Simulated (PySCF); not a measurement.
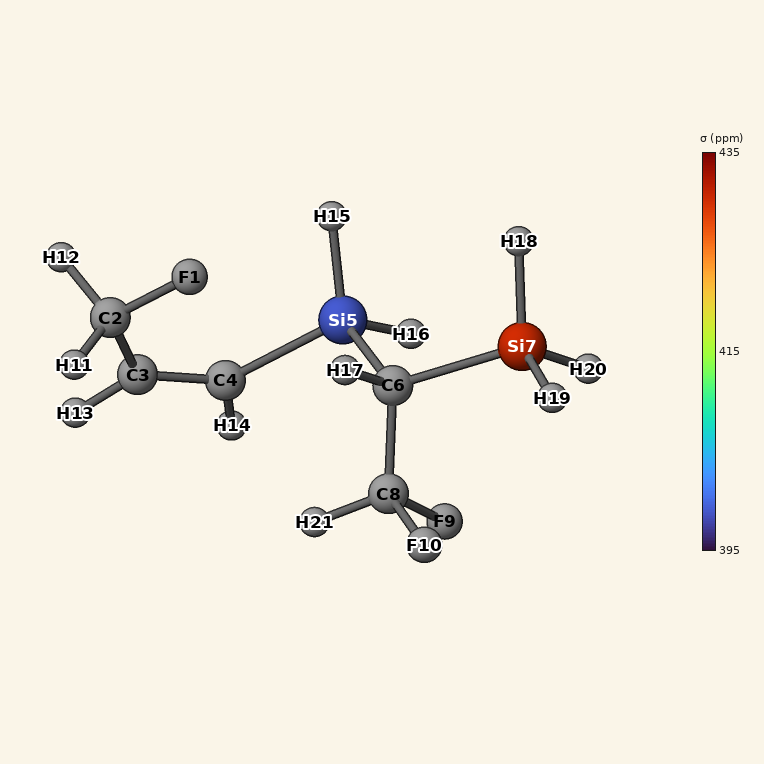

Atoms are coloured by their isotropic NMR shieldings (Si only, the others grey). The geometry was computed by an optimisation with GFN2-xTB. No frequency run is at hand to confirm it as a minimum. Level of theory: GIAO PBE0/pcSseg-1 NMR shielding, non-relativistic, gas phase (PySCF 2.14.0).

Give the isotropic NMR shieldings of the Si atoms atom by atom.

```csv
atom,σ (ppm)
Si5,398.9
Si7,430.4
```

The geometry is semi-empirical. Around Si such bond lengths and angles can be off by a tenth of an ångström or more and by several degrees, and values that hang on the shape move with them.

Run time: the PBE0/pcSseg-1 NMR shielding run behind this (21 atoms in its input) needed 1.8 min on one thread of Arm Neoverse N1, with a peak memory of 1.1 GiB. The host was shared with other jobs, which can slow a run.
